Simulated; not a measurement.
**GeC (triplet): density, localisation and related maps**

```xyz
2

Ge    0.0000    0.0000    0.0000
C     0.0000    0.0000    1.8700
```

⟨S²⟩ = 2.14, above the pure value of 2.00; not at a stationary point (largest force 1.4 eV/Å).

The calculation used SCF r2SCAN, Gaussian basis.

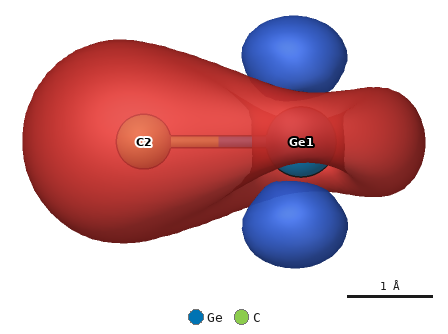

Figure 1. Isosurfaces of the spin density (α minus β) at +0.03 (red) and −0.03 e/Å³ (blue), seen from one side.

Describe the spin distribution.

Answer. The unpaired spin (2 electrons) lies mostly on C2 (about 1.7) and Ge1 (about 0.3), in electrons by Hirshfeld's partition.

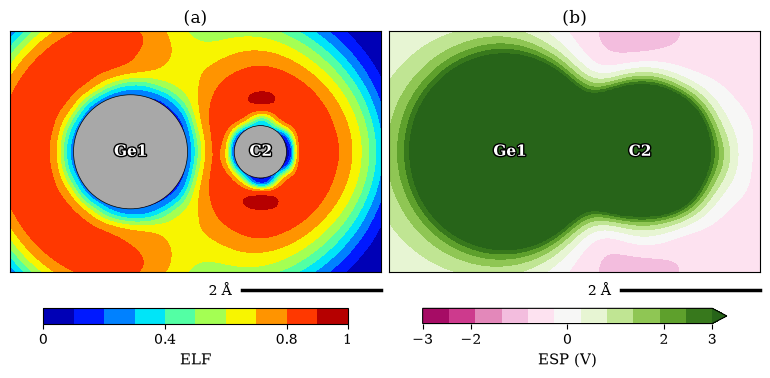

Figure 2. (a) ELF; (b) electrostatic potential on a plane that holds the molecular axis. Grey discs cover the atomic cores in the ELF map.

What do the fields say about this system?

Answer. The section cuts through Ge and C sites.
C–Ge (1.87 Å): the ELF peaks at about 0.80 in the valence shell of C, 0.6 Å from its nucleus, and is about 0.40 at the midpoint.
The ELF also peaks beside C2, away from the bonds: non-bonding electrons, paired or unpaired.
Outside the dense part of the molecule the potential is most negative (−1.1 V) near C2.

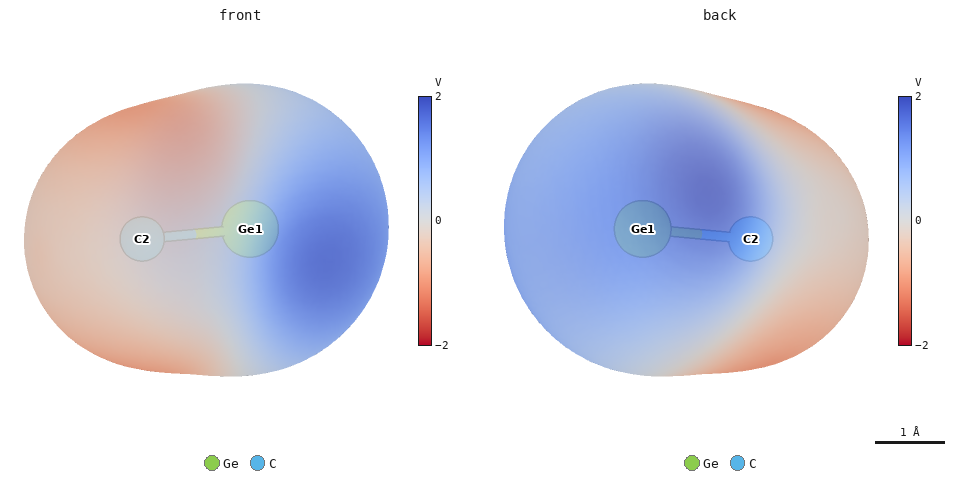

Figure 3. The electrostatic potential painted on the density surface at 0.002 e/bohr³, seen from the front and from behind; the colour scale runs from red (negative) to blue (positive).

Where is the surface potential most negative and most positive?

Answer. The most negative region (about −0.9 V, or −21 kcal/mol for a unit charge) lies over C2, the most positive (about +1.8 V, or +42 kcal/mol for a unit charge) over Ge1.

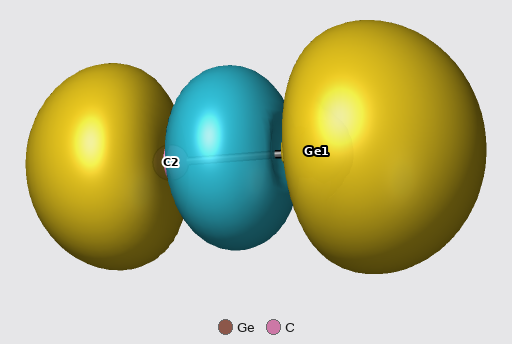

Figure 4. The HOMO−1 (α) at ±0.08 Å⁻³ᐟ² (yellow and cyan are the two phases), seen from one side.

Where does this orbital lie, and at what energy?

Answer. It lies mainly on C2 (about 50 %) and Ge1 (about 50 %); it is of σ type. Its energy is −7.04 eV.

Timing: the run behind this (2 atoms in its input) took 12 s on one thread of Intel Xeon Platinum 8488C (Sapphire Rapids). The host was shared with other jobs. The program was a development build.
